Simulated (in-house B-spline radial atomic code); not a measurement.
The neutral francium atom in the configuration [Rn] 7s1 (high spin). All runs are scalar-relativistic, spin-polarised and spherical, computed with an in-house B-spline radial code (spin-free X2C). Wanted, and plotted below: the mean radius (bohr) of the 7s up orbital by 10 methods.

The most compact is B3LYP (5.460) and the most diffuse B97-1 (5.619), a spread of 2.9 %. In order (bohr): B3LYP (5.460), CAM-B3LYP (5.468), HSE06 (5.489), r2SCAN0 (5.510), PBE0 (5.524), BHandHLYP (5.554), LC-wPBE (5.569), wB97X (5.576), TPSSh (5.588), B97-1 (5.619).

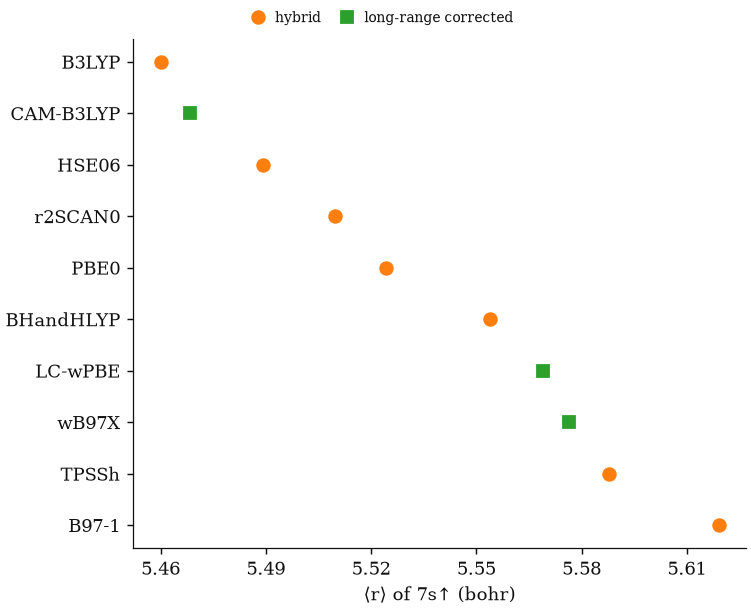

Timing: 10 timed runs behind this needed 1.3 to 11 s of wall time each (median 1.6 s), on one thread (processor not recorded).
